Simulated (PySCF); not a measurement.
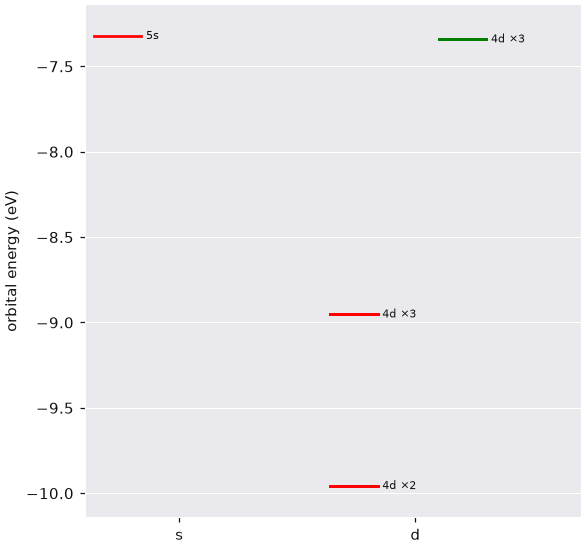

Figure 1. Orbital energies of the mean field, from the top down to −9.96 eV, by angular momentum, α spin at the left of each column and β at the right; ×n counts the orbitals under one label. The highest filled orbital is 5s α at −7.32 eV, the lowest empty one s β at 0.236 eV.

**Atomic calculation for Rh**

System: Rh, configuration 1s2 2s2 2p6 3s2 3p6 3d10 4s2 4p6 4d8 5s1, multiplicity 4.
Method: unrestricted HF, jorge-DZP-DKH, spin-free X2C-1e, Gaussian nucleus (PySCF).

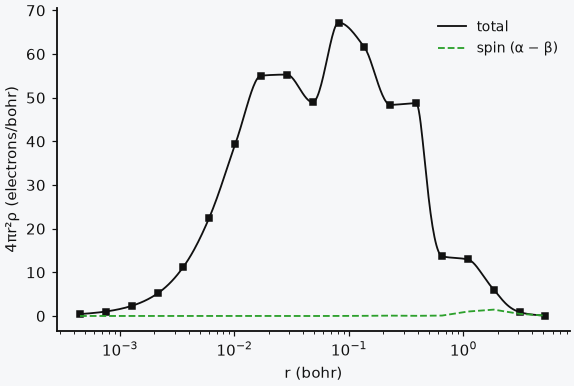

Figure 2. Spherically averaged radial density 4πr²ρ of the mean field and its spin part; markers are the stored points, which are sparse, and the line is a monotone interpolation between them. The largest stored value is 67.2 electrons/bohr at r = 0.081 bohr. Root-mean-square radii of the shells: 3s 0.415, 3p 0.417, 4s 1.02, 4p 1.13, 4d 1.83, 5s 3.48 bohr.

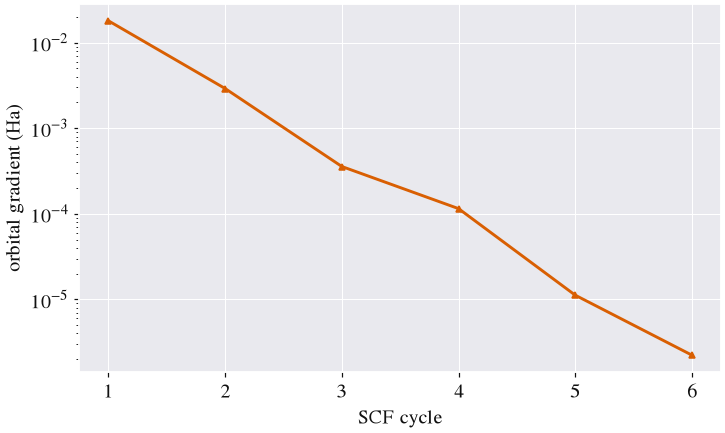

Figure 3. Convergence: orbital gradient against the SCF cycle. The residual falls at every step. It goes from 0.018 to 2.2×10⁻⁶ in 6 steps.

These pictures come from the run below.

**The input**
```python
from pyscf import gto, scf, dft, mp, cc
import basis_set_exchange as bse
mol = gto.M(atom="Rh 0 0 0", charge=0, spin=3, symmetry="D2h",
            basis=gto.basis.parse(bse.get_basis("jorge-DZP-DKH", elements=["Rh"], fmt="nwchem", header=False)),
            nucmod="G")
mf = scf.UHF(mol).sfx2c1e()
mf.irrep_nelec = {'Ag': (9, 6), 'B1g': (2, 2), 'B2g': (2, 2), 'B3g': (2, 2), 'B1u': (3, 3), 'B2u': (3, 3), 'B3u': (3, 3)}
mf.kernel()
```

The script is an equivalent of what the driver set up; the driver started from orbitals of its own, so the log can be shorter than this script's would be, and it computed the properties (radii, ⟨L²⟩, response) afterwards. It held the occupations shell by shell, which the script's counts by irreducible representation don't always enforce.

The run was one of a batch that the task file lists, launched with:
```bash
OMP_NUM_THREADS=1 python <driver script> TASK.json OUT
```

**Output (extracts)**
```
damping factor = 0
level_shift factor = 0
DIIS = <class 'pyscf.scf.diis.CDIIS'>
diis_start_cycle = 1
diis_space = 10
diis_damp = 0
SCF conv_tol = 1e-09
SCF conv_tol_grad = None
number electrons alpha = 24  beta = 21
cycle= 1 E= -4778.59447920008  delta_E= -0.00385  |g|= 0.018  |ddm|= 0.0492
cycle= 2 E= -4778.59456486233  delta_E= -8.57e-05  |g|= 0.00291  |ddm|= 0.00777
cycle= 3 E= -4778.5945679734  delta_E= -3.11e-06  |g|= 0.000357  |ddm|= 0.00229
cycle= 4 E= -4778.59456811145  delta_E= -1.38e-07  |g|= 0.000115  |ddm|= 0.000606
cycle= 5 E= -4778.59456812541  delta_E= -1.4e-08  |g|= 1.12e-05  |ddm|= 0.000248
cycle= 6 E= -4778.59456812557  delta_E= -1.57e-10  |g|= 2.23e-06  |ddm|= 4.29e-05
converged SCF energy = -4778.59456812557  <S^2> = 3.7524293  2S+1 = 4.0012144
```

**Summary**

```tsv
quantity	value
outcome	converged
total energy	−4778.5946 hartree
⟨S²⟩	3.752
⟨L²⟩	12.02
SCF iterations	6
hardware	1 thread of Arm Neoverse V1, 23 GiB of memory available, shared host
```

**Notes**

Radii and densities are those of the two-component orbitals, without the picture-change correction, so the innermost s shells come out slightly too small (about 1 % for 1s near Z = 40, more for heavier atoms).

Cost: the PySCF run behind this took 0.24 s of wall time on one thread of Arm Neoverse V1. The machine was shared with other jobs, which can slow a run. Work shared with other runs, such as the integrals, isn't counted.
